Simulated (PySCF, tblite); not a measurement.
# C2H6AlCl: changes of charge

Wanted: changes of charge for C2H6AlCl (`[CH3][Al]([CH3])[Cl]`).

Programs: tblite 0.8.0 and PySCF 2.14.0, with routines of our own; each step states its level. All values are computed. Atoms count from 0.

## Step 1: The system as given

10 atoms, charge 0, multiplicity 1; geometry from: start built from the parent or by distance geometry.

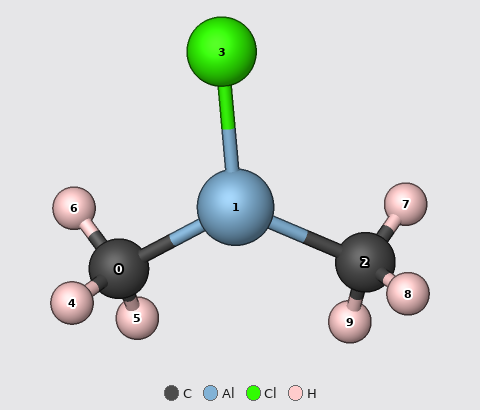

The starting geometry (carbon dark grey, aluminium light blue, chlorine green, hydrogen pink); sticks join atoms by distance alone.

## Step 2: Geometry optimisation with GFN2-xTB

Job settings and geometry (Å):

```
{"job": {"kind": "relax", "xc": "GFN2-xTB", "basis": "xTB"}, "charge": 0, "multiplicity": 1}
C     -1.620400    -0.493700     0.065900
Al    -0.072800     0.750000     0.262900
C      1.754900    -0.111200     0.055100
Cl    -0.411200     2.854800    -0.353500
H     -2.220700    -0.523500     1.009200
H     -1.327900    -1.492700    -0.305300
H     -2.300200    -0.055600    -0.722900
H      2.243400     0.310200    -0.859700
H      2.379300    -0.028000     0.939700
H      1.593300    -1.200900    -0.136700
```

On the command line:

```sh
OMP_NUM_THREADS=1 python redox_run.py task.json out
```

This one command runs all jobs of the session in turn.

Log:

```text
step      E/eV     max force
  0    -353.32253    2.002
  1    -353.48227    1.629
  2    -353.67648    1.254
  3    -353.71846    0.810
  4    -353.74988    0.454
  5    -353.76046    0.459
  6    -353.77185    0.371
  7    -353.77838    0.186
  8    -353.78387    0.234
  9    -353.78902    0.227
 10    -353.79455    0.204
 11    -353.80145    0.220
 12    -353.81020    0.250
 13    -353.81865    0.265
 14    -353.82448    0.170
 15    -353.82706    0.111
 16    -353.82877    0.139
 17    -353.83174    0.178
 18    -353.83511    0.188
 19    -353.83764    0.119
 20    -353.83905    0.094
 21    -353.84009    0.097
 22    -353.84120    0.117
 23    -353.84216    0.084
 24    -353.84266    0.042
 25    -353.84284    0.032
 26    -353.84297    0.040
 27    -353.84317    0.051
 28    -353.84342    0.047
 29    -353.84369    0.046
 30    -353.84394    0.052
 31    -353.84421    0.050
 32    -353.84464    0.080
 33    -353.84537    0.123
 34    -353.84642    0.139
 35    -353.84738    0.091
 36    -353.84781    0.040
 37    -353.84793    0.022
 38    -353.84798    0.026
 39    -353.84803    0.024
 40    -353.84807    0.019
 41    -353.84812    0.018
 42    -353.84815    0.021
 43    -353.84819    0.027
 44    -353.84823    0.024
 45    -353.84827    0.014
 46    -353.84829    0.009
```

The steps of the relaxation: (not every step is listed)

```
step  energy from step 0 (eV)  largest force (eV/Å)
   0                   0.0000                2.0023
   1                  -0.1597                1.6288
   2                  -0.3540                1.2539
   3                  -0.3959                0.8101
   4                  -0.4274                0.4539
   5                  -0.4379                0.4588
   6                  -0.4493                0.3712
   7                  -0.4559                0.1864
   8                  -0.4613                0.2340
  11                  -0.4789                0.2202
  14                  -0.5020                0.1699
  17                  -0.5092                0.1781
  20                  -0.5165                0.0937
  23                  -0.5196                0.0839
  26                  -0.5204                0.0401
  29                  -0.5212                0.0456
  32                  -0.5221                0.0803
  35                  -0.5249                0.0908
  38                  -0.5255                0.0260
  41                  -0.5256                0.0177
  42                  -0.5256                0.0214
  43                  -0.5257                0.0275
  44                  -0.5257                0.0244
  45                  -0.5257                0.0140
  46                  -0.5258                0.0091
```

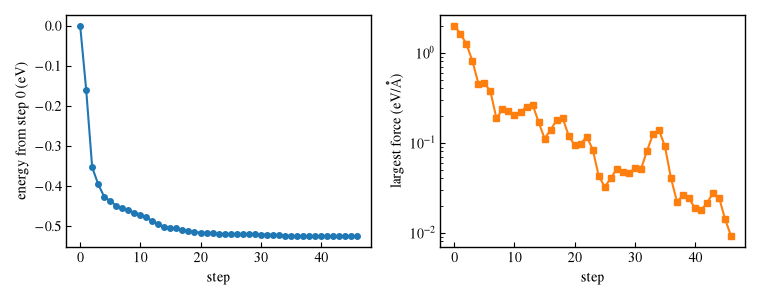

Energy and largest force along the relaxation.

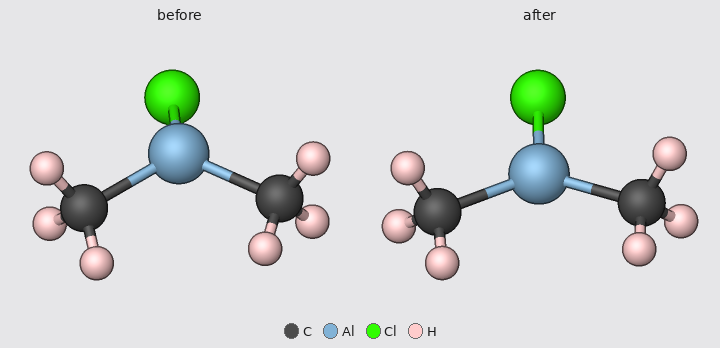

The geometry before (left) and after (right).

Close pairs (by a distance rule), those that changed most:

| bond | before (Å) | after (Å) | change (Å) |
| --- | --- | --- | --- |
| Al1–Cl3 | 2.219 | 2.039 | -0.180 |
| Al1–C2 | 2.031 | 1.993 | -0.038 |
| C0–H6 | 1.130 | 1.095 | -0.034 |
| C2–H9 | 1.118 | 1.091 | -0.027 |
| C2–H7 | 1.119 | 1.095 | -0.024 |
| C0–H4 | 1.119 | 1.095 | -0.024 |
| C0–H5 | 1.105 | 1.092 | -0.013 |
| C2–H8 | 1.086 | 1.095 | +0.009 |

The next job starts from the end point, and lists it.

## Step 3: Vibrational analysis with GFN2-xTB

Job settings and geometry (Å):

```
{"job": {"kind": "ir", "xc": "GFN2-xTB", "basis": "xTB"}, "charge": 0, "multiplicity": 1}
C     -1.733770    -0.466339     0.008918
Al    -0.065615     0.624594    -0.038655
C      1.794247    -0.091683    -0.003364
Cl    -0.272389     2.651978    -0.105632
H     -2.208712    -0.431463     0.994752
H     -1.568812    -1.520257    -0.222963
H     -2.479054    -0.087021    -0.698435
H      2.401230     0.337151    -0.807894
H      2.305701     0.169847     0.928766
H      1.844940    -1.177499    -0.100548
```

Log:

```text
mode    cm-1     km/mol
  1     -21.3      0.00
  2      19.1      0.03
  3     119.5      2.70
  4     127.8      5.51
  5     185.3      0.28
  6     459.3      5.92
  7     504.4      0.04
  8     538.8     22.48
  9     569.2      8.95
 10     617.7     89.91
 11     669.6    392.53
 12     684.7    155.60
 13    1293.1      2.59
 14    1301.5      3.04
 15    1445.2      0.85
 16    1449.1      4.13
 17    1453.1      1.17
 18    1456.2      0.40
 19    2924.4      1.31
 20    2927.0     32.71
 21    2935.7     27.58
 22    2940.6     20.68
 23    2967.8      3.88
 24    2973.9     53.25
ZPE 182.935  H(298)-E 206.125  G(298)-E 97.599 kJ/mol  S 364.00 J/(mol K)
```

The strongest bands and the atoms that carry them (share of the mass-weighted mode):

```
cm⁻¹  km/mol                                atoms
 539    22.5   H9 27 %, H5 24 %, H6 11 %, C2 11 %
 618    89.9   H4 20 %, H8 18 %, H7 14 %, H6 12 %
 670   392.5  Al1 38 %, H9 15 %, H5 14 %, C0 10 %
 685   155.6           Al1 48 %, C2 20 %, C0 19 %
2927    32.7                     H6 46 %, H7 30 %
2936    27.6                     H4 40 %, H8 38 %
2941    20.7   H4 28 %, H8 26 %, H7 21 %, H6 18 %
2974    53.2                     H9 70 %, H5 23 %
```

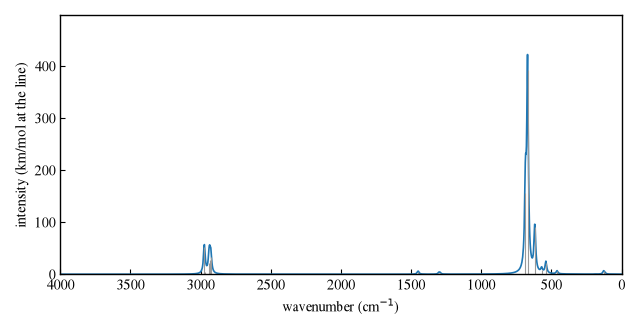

The infrared spectrum from these modes, unscaled. Lines are broadened to a width of 14 cm⁻¹ (Lorentzian).

## Step 4: Optimising the geometry at PBE0-D3(BJ)/def2-SVP

Settings changed since step 3:

```diff
@@ -1,2 +1,2 @@
-{"job": {"kind": "ir", "xc": "GFN2-xTB", "basis": "xTB"}, "charge": 0, "multiplicity": 1}
+{"job": {"xc": "PBE0", "basis": "def2-SVP", "d3": "d3bj", "grid": 1, "kind": "geom"}, "charge": 0, "multiplicity": 1}
 C     -1.733770    -0.466339     0.008918
```

Log:

```text
step   0  E = -781.89798603  max force = 0.040426
step   1  E = -781.90115164  max force = 0.004821
step   2  E = -781.90149747  max force = 0.002490
step   3  E = -781.90174132  max force = 0.001316
step   4  E = -781.90176012  max force = 0.000870
step   5  E = -781.90176340  max force = 0.000217
optimisation converged
```

Run time: 16 s. Hardware: 1 thread of Arm Neoverse V2, shared host.

Along the way:

| step | energy from step 0 (eV) | largest force component (eV/Å) |
| --- | --- | --- |
| 0 | 0.0000 | 2.0788 |
| 1 | -0.0861 | 0.2479 |
| 2 | -0.0956 | 0.1280 |
| 3 | -0.1022 | 0.0677 |
| 4 | -0.1027 | 0.0447 |
| 5 | -0.1028 | 0.0112 |

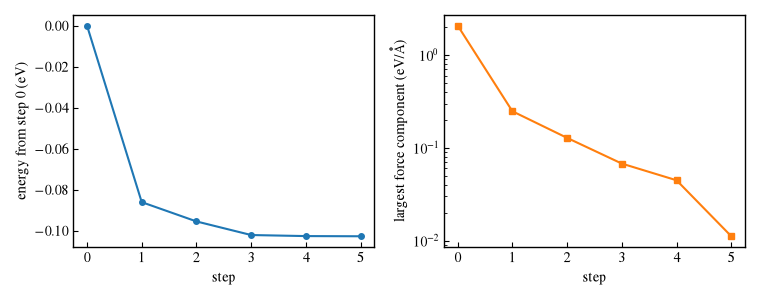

Energy and force, step by step.

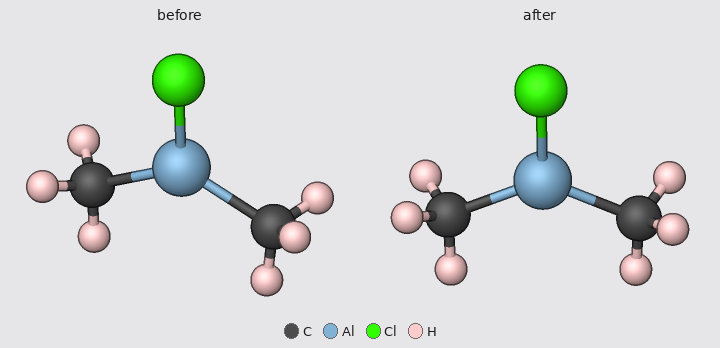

Before and after, at one scale.

Distances of close pairs at the start and the end, largest changes first:

| bond | before (Å) | after (Å) | change (Å) |
| --- | --- | --- | --- |
| Al1–Cl3 | 2.039 | 2.122 | +0.083 |
| C0–Al1 | 1.994 | 1.946 | -0.048 |
| Al1–C2 | 1.993 | 1.946 | -0.047 |
| C2–H9 | 1.091 | 1.102 | +0.010 |
| C0–H5 | 1.092 | 1.101 | +0.010 |
| C2–H8 | 1.095 | 1.104 | +0.009 |
| C0–H4 | 1.095 | 1.104 | +0.009 |
| C0–H6 | 1.095 | 1.102 | +0.007 |

The final coordinates are the input of the step that follows.

```
                         at the end point                value
rotational constants (GHz, main isotopes)  4.890, 3.085, 1.937
                        dipole moment (D)                 2.04
```

## Step 5: Harmonic vibrations (C2H6AlCl): PBE0-D3(BJ)/def2-SVP

Job settings and geometry (Å):

```
{"job": {"xc": "PBE0", "basis": "def2-SVP", "d3": "d3bj", "grid": 2, "kind": "hessian"}, "charge": 0, "multiplicity": 1}
C     -1.602554    -0.455968     0.571408
Al    -0.074424     0.577790    -0.048369
C      1.670511    -0.110815    -0.565480
Cl    -0.324563     2.682966    -0.141007
H     -1.798733    -0.250174     1.637864
H     -1.454450    -1.541848     0.461888
H     -2.519747    -0.175806     0.027610
H      2.050275     0.393509    -1.468762
H      2.407342     0.082518     0.233631
H      1.661931    -1.196687    -0.750275
```

Log:

```text
coarse grid: 9144 points
cycle   1  E = -781.7473921297  dE = -4.079e-02  |g| = 4.827e-01  |ddm| = 2.937e+00
cycle   2  E = -781.7404276067  dE =  6.965e-03  |g| = 5.082e-01  |ddm| = 1.063e+00
cycle   3  E = -781.8118715566  dE = -7.144e-02  |g| = 2.456e-02  |ddm| = 5.376e-01
cycle   4  E = -781.8120082542  dE = -1.367e-04  |g| = 1.194e-02  |ddm| = 4.717e-02
cycle   5  E = -781.8120466135  dE = -3.836e-05  |g| = 1.859e-03  |ddm| = 1.671e-02
cycle   6  E = -781.8120476277  dE = -1.014e-06  |g| = 3.870e-04  |ddm| = 2.929e-03
final grid: 78288 points
cycle   7  E = -781.9017607701  dE = -1.018e-05  |g| = 6.028e-03  |ddm| = 1.458e-02
cycle   8  E = -781.9017579279  dE =  2.842e-06  |g| = 6.861e-03  |ddm| = 1.179e-02
cycle   9  E = -781.9017704875  dE = -1.256e-05  |g| = 2.871e-04  |ddm| = 6.292e-03
cycle  10  E = -781.9017705102  dE = -2.270e-08  |g| = 4.298e-05  |ddm| = 4.632e-04
cycle  11  E = -781.9017705107  dE = -4.713e-10  |g| = 1.639e-05  |ddm| = 7.562e-05
cycle  12  E = -781.9017705107  dE = -8.504e-11  |g| = 1.191e-06  |ddm| = 2.419e-05
converged SCF energy = -781.9017705107

mode    cm-1
  1     -18.5
  2      23.4
  3     163.4
  4     165.2
  5     186.2
  6     462.2
  7     557.4
  8     606.1
  9     636.8
 10     690.0
 11     722.1
 12     752.4
 13    1212.1
 14    1212.3
 15    1414.4
 16    1418.0
 17    1421.7
 18    1424.2
 19    3045.0
 20    3046.1
 21    3140.4
 22    3141.4
 23    3159.2
 24    3160.6
ZPE 190.081  H(298)-E 212.401  G(298)-E 105.778 kJ/mol  S 357.62 J/(mol K)
```

It took 1.8 min on 1 thread of Arm Neoverse V2, shared host; peak memory 1.4 GiB.

Zero-point energy 190.08 kJ/mol (xTB gave 182.94). The log holds an imaginary mode, so this geometry is no minimum and the value is not that of one.

## Step 6: Single point (C2H6AlCl): wB97X-D3(BJ)/ma-def2-TZVP

Geometry: PBE0-D3(BJ)/def2-SVP.

Settings changed since step 5:

```diff
@@ -1,2 +1,2 @@
-{"job": {"xc": "PBE0", "basis": "def2-SVP", "d3": "d3bj", "grid": 2, "kind": "hessian"}, "charge": 0, "multiplicity": 1}
+{"job": {"kind": "sp", "xc": "wB97X", "basis": "ma-def2-TZVP", "d3": "d3bj", "grid": 2}, "charge": 0, "multiplicity": 1}
 C     -1.602554    -0.455968     0.571408
```

Log:

```text
coarse grid: 9144 points
cycle   1  E = -782.6499495929  dE =  2.243e-02  |g| = 3.554e-01  |ddm| = 2.149e+00
cycle   2  E = -782.6774893197  dE = -2.754e-02  |g| = 2.298e-01  |ddm| = 5.187e-01
cycle   3  E = -782.6885908663  dE = -1.110e-02  |g| = 2.501e-02  |ddm| = 1.867e-01
cycle   4  E = -782.6888646007  dE = -2.737e-04  |g| = 6.551e-03  |ddm| = 4.380e-02
cycle   5  E = -782.6888887194  dE = -2.412e-05  |g| = 2.887e-03  |ddm| = 1.459e-02
cycle   6  E = -782.6888910376  dE = -2.318e-06  |g| = 6.083e-04  |ddm| = 2.925e-03
final grid: 78288 points
cycle   7  E = -782.6786651931  dE = -3.092e-05  |g| = 5.176e-03  |ddm| = 2.146e-02
cycle   8  E = -782.6786669401  dE = -1.747e-06  |g| = 2.566e-03  |ddm| = 4.081e-03
cycle   9  E = -782.6786676986  dE = -7.584e-07  |g| = 2.243e-04  |ddm| = 1.619e-03
cycle  10  E = -782.6786677125  dE = -1.390e-08  |g| = 9.026e-05  |ddm| = 2.641e-04
cycle  11  E = -782.6786677145  dE = -2.069e-09  |g| = 1.477e-05  |ddm| = 9.411e-05
converged SCF energy = -782.6786677145
```

Run time: 7.4 s. Hardware: 1 thread of Arm Neoverse V2, shared host; peak memory 0.64 GiB.

## Step 7: Single point (C₂H₆AlCl+ (doublet)): wB97X-D3(BJ)/ma-def2-TZVP

Geometry: PBE0-D3(BJ)/def2-SVP, that of another charge or spin state.

Settings changed since step 6:

```diff
@@ -1,2 +1,2 @@
-{"job": {"kind": "sp", "xc": "wB97X", "basis": "ma-def2-TZVP", "d3": "d3bj", "grid": 2}, "charge": 0, "multiplicity": 1}
+{"job": {"kind": "sp", "xc": "wB97X", "basis": "ma-def2-TZVP", "d3": "d3bj", "grid": 2}, "charge": 1, "multiplicity": 2}
 C     -1.602554    -0.455968     0.571408
```

Log:

```text
final grid: 78288 points
cycle   1  E = -782.2874522648  dE = -2.247e-02  |g| = 1.541e-01  |ddm| = 3.125e-01
cycle   2  E = -782.2927854006  dE = -5.333e-03  |g| = 1.187e-01  |ddm| = 1.614e-01
cycle   3  E = -782.2997744642  dE = -6.989e-03  |g| = 1.423e-02  |ddm| = 7.665e-02
cycle   4  E = -782.2999624656  dE = -1.880e-04  |g| = 7.232e-03  |ddm| = 1.686e-02
cycle   5  E = -782.3001159993  dE = -1.535e-04  |g| = 3.424e-03  |ddm| = 2.007e-02
cycle   6  E = -782.3001703966  dE = -5.440e-05  |g| = 2.481e-03  |ddm| = 1.044e-02
cycle   7  E = -782.3002096153  dE = -3.922e-05  |g| = 1.492e-03  |ddm| = 1.088e-02
cycle   8  E = -782.3002325302  dE = -2.291e-05  |g| = 4.642e-04  |ddm| = 1.277e-02
cycle   9  E = -782.3002343729  dE = -1.843e-06  |g| = 1.486e-04  |ddm| = 3.591e-03
cycle  10  E = -782.3002345108  dE = -1.379e-07  |g| = 4.811e-05  |ddm| = 1.066e-03
cycle  11  E = -782.3002345179  dE = -7.028e-09  |g| = 3.002e-05  |ddm| = 1.496e-04
converged SCF energy = -782.3002345179
```

It took 16 s on 1 thread of Arm Neoverse V2, shared host; peak memory 0.74 GiB.

(Continued in part 2 of 3.)
